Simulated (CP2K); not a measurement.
**AM1 run of CH4BF (SMILES CBF)**

Aim: the vertical electron affinity of CH4BF at AM1, from 2 runs. 

The calculation is run with CP2K 2026.2.

3 further runs of the same task are left out: 1 that didn't finish, 2 set aside as unsound or not needed.

**1. The system as given**

CH4BF: 7 atoms, total charge 0, spin state singlet. As SMILES, `CBF`. The coordinates come from a GFN2-xTB relaxation.

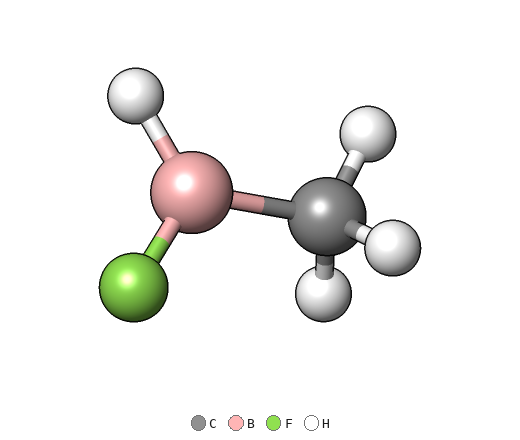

Viewed from a chosen angle; carbon grey, boron pink, fluorine green, hydrogen white.

**2. A single-point energy at AM1**

molecule.xyz

```xyz
7

C     -0.571710     0.364460    -0.136290
B      0.722830    -0.432320     0.262680
F      1.329050    -1.149660    -0.662390
H     -1.326570    -0.311970    -0.535610
H     -0.350810     1.064570    -0.941570
H     -1.015880     0.921000     0.682470
H      1.213090    -0.456090     1.330710
```

run.inp

```
&GLOBAL
   PROJECT_NAME run
   RUN_TYPE ENERGY
   PRINT_LEVEL MEDIUM
&END GLOBAL
&FORCE_EVAL
   METHOD QUICKSTEP
   &DFT
      &QS
         METHOD AM1
         EPS_DEFAULT 1.0E-10
         &SE
            &COULOMB
               CUTOFF [angstrom] 50
               RC_RANGE [angstrom] 0
            &END COULOMB
            &EXCHANGE
               CUTOFF [angstrom] 50
               RC_RANGE [angstrom] 0
            &END EXCHANGE
         &END SE
      &END QS
      &POISSON
         PERIODIC NONE
         POISSON_SOLVER ANALYTIC
      &END POISSON
      &SCF
         SCF_GUESS ATOMIC
         EPS_SCF 1.0E-07
         MAX_SCF 150
         ADDED_MOS 8
         &DIAGONALIZATION
            ALGORITHM STANDARD
         &END DIAGONALIZATION
         &MIXING
            METHOD DIRECT_P_MIXING
            ALPHA 0.4
         &END MIXING
      &END SCF
      &PRINT
         &MOMENTS
            PERIODIC F
            REFERENCE COM
            MAX_MOMENT 1
         &END MOMENTS
         &MO ON
            ENERGIES T
            OCCUPATION_NUMBERS T
            NDIGITS 6
            &EACH
               QS_SCF 0
            &END EACH
            ADD_LAST NUMERIC
         &END MO
         &HIRSHFELD OFF
         &END HIRSHFELD
      &END PRINT
   &END DFT
   &SUBSYS
      &CELL
         ABC 14.7 14.2 14.3
         PERIODIC NONE
      &END CELL
      &TOPOLOGY
         COORD_FILE_NAME molecule.xyz
         COORD_FILE_FORMAT XYZ
         &CENTER_COORDINATES
         &END CENTER_COORDINATES
      &END TOPOLOGY
   &END SUBSYS
&END FORCE_EVAL
```

Launch:

```bash
$ OMP_NUM_THREADS=1 cp2k.psmp -i run.inp > run.out 2>&1
```

Log (excerpt; [...] marks lines left out):

```text
CP2K| version string:                                       CP2K version 2026.2
[...]
 GLOBAL| Method name                                                        CP2K
[...]
 GLOBAL| Run type                                                         ENERGY
[...]
 *** WARNING in qs_environment.F:2210 :: More added MOs requested than     ***
 *** available. The full set of unoccupied MOs will be used. Use           ***
 *** 'ADDED_MOS -1' to always use all available MOs and to get rid of this ***
[...]
                             - Atoms:                                          7
[...]
                             - Spherical basis functions:                     16
[...]
 Number of electrons:                                                         18
[...]
     1 P_Mix/Diag. 0.40E+00    0.0     0.67593151       -22.6649554046 -2.27E+01
[...]
    20 DIIS/Diag.  0.50E-07    0.0     0.00000004       -27.1807433788  1.78E-14
  *** SCF run converged in    20 steps ***
  Core-core repulsion energy [eV]:                            822.03159943321157
  Core Hamiltonian energy [eV]:                             -1192.41081159565420
  Two-electron integral energy [eV]:                         -738.49285884691255
  Electronic energy [eV]:                                   -1561.65724101911042
  Total energy [eV]:                                         -739.62564158589885
  Atomic reference energy [eV]:                               735.56092304986669
  Heat of formation [kcal/mol]:                               -93.73464364995417
[...]
 SE_DIPOLE| Moment [Debye]          0.61479748      -0.54053015      -0.30979627
 SE_DIPOLE| Derivative [a.u.]       0.00000000       0.00000000       0.00000000
 ENERGY| Total FORCE_EVAL ( QS ) energy [hartree]            -27.180743378756677
[...]
```

Wall time 0.47 s (1 thread of Arm Neoverse N1, shared host); peak memory 0.14 GiB.

**3. The doublet anion, same level**

molecule.xyz is that of step 2.

job.inp

```
&GLOBAL
   PROJECT job
   RUN_TYPE ENERGY
   PRINT_LEVEL MEDIUM
&END GLOBAL

&FORCE_EVAL
   METHOD QUICKSTEP
   &DFT
      CHARGE -1
      MULTIPLICITY 2
      SPIN_POLARIZED T
      &QS
         METHOD AM1
         EPS_DEFAULT 1.0E-10
         &SE
            &COULOMB
               CUTOFF [angstrom] 50
               RC_RANGE [angstrom] 0
            &END COULOMB
            &EXCHANGE
               CUTOFF [angstrom] 50
               RC_RANGE [angstrom] 0
            &END EXCHANGE
         &END SE
      &END QS
      &POISSON
         PERIODIC NONE
         POISSON_SOLVER ANALYTIC
      &END POISSON
      &SCF
         SCF_GUESS ATOMIC
         EPS_SCF 1.0E-07
         MAX_SCF 50
         &OT
            MINIMIZER DIIS
            PRECONDITIONER FULL_ALL
         &END OT
         &OUTER_SCF
            EPS_SCF 1.0E-07
            MAX_SCF 8
         &END OUTER_SCF
      &END SCF
      &PRINT
         &MOMENTS
            PERIODIC F
            REFERENCE COM
            MAX_MOMENT 1
         &END MOMENTS
         &MO_CUBES
            NLUMO 5
            NHOMO -1
            WRITE_CUBE F
         &END MO_CUBES
         &HIRSHFELD OFF
         &END HIRSHFELD
      &END PRINT
   &END DFT
   &SUBSYS
      &CELL
         ABC 14.7 14.2 14.3
         PERIODIC NONE
      &END CELL
      &TOPOLOGY
         COORD_FILE_NAME molecule.xyz
         COORD_FILE_FORMAT XYZ
         &CENTER_COORDINATES
         &END CENTER_COORDINATES
      &END TOPOLOGY
   &END SUBSYS
&END FORCE_EVAL
```

Launch:

```bash
$ OMP_NUM_THREADS=1 cp2k.psmp -i job.inp > job.out 2>&1
```

Log (excerpt; [...] marks lines left out):

```text
CP2K| version string:                                       CP2K version 2026.2
[...]
 GLOBAL| Method name                                                        CP2K
[...]
 GLOBAL| Run type                                                         ENERGY
[...]
                             - Atoms:                                          7
[...]
                             - Spherical basis functions:                     16
[...]
 Number of electrons:                                                         10
[...]
     1 OT DIIS     0.15E+00    0.0     0.18999450       -23.7785949985 -2.38E+01
[...]
    22 OT DIIS     0.15E+00    0.0     0.00000010       -27.1208019558 -2.15E-09
  *** SCF run converged in    22 steps ***
  Core-core repulsion energy [eV]:                            822.03159943321157
  Core Hamiltonian energy [eV]:                             -1209.44183678910849
  Two-electron integral energy [eV]:                         -701.16863032409401
  Electronic energy [eV]:                                   -1560.02615195115550
  Total energy [eV]:                                         -737.99455251794393
  Atomic reference energy [eV]:                               735.56092304986669
  Heat of formation [kcal/mol]:                               -56.12083320015623
[...]
 SE_DIPOLE| Moment [Debye]          0.70857287      -0.03680306       1.38518349
 SE_DIPOLE| Derivative [a.u.]       0.00000000       0.00000000       0.00000000
 *** WARNING in qs_scf_post_se.F:140 :: Printing of MO cube files not ***
 *** implemented for Semi-Empirical method.                           ***
 ENERGY| Total FORCE_EVAL ( QS ) energy [hartree]            -27.120801955837756
[...]
```

Run time: 6 s. Hardware: 1 thread of Arm Neoverse N1, shared host; peak memory 0.14 GiB.

**4. Outcome**

Level: AM1.

| quantity | value |
| --- | --- |
| singlet CH4BF: total energy | -27.18074 Eh |
| singlet CH4BF: dipole moment | 0.88 D |
| singlet CH4BF: HOMO energy | -11.11 eV |
| singlet CH4BF: LUMO energy | 1.83 eV |
| singlet CH4BF: HOMO–LUMO gap | 12.94 eV |
| singlet CH4BF: heat of formation | -93.7 kcal/mol |
| doublet anion: total energy | -27.12080 Eh |
| doublet anion: heat of formation | -56.1 kcal/mol |
| vertical electron affinity (to the doublet anion) | -1.631 eV |

**Reading.** The anion lies 1.63 eV (157 kJ/mol) above the neutral: the electron isn't bound at this level.
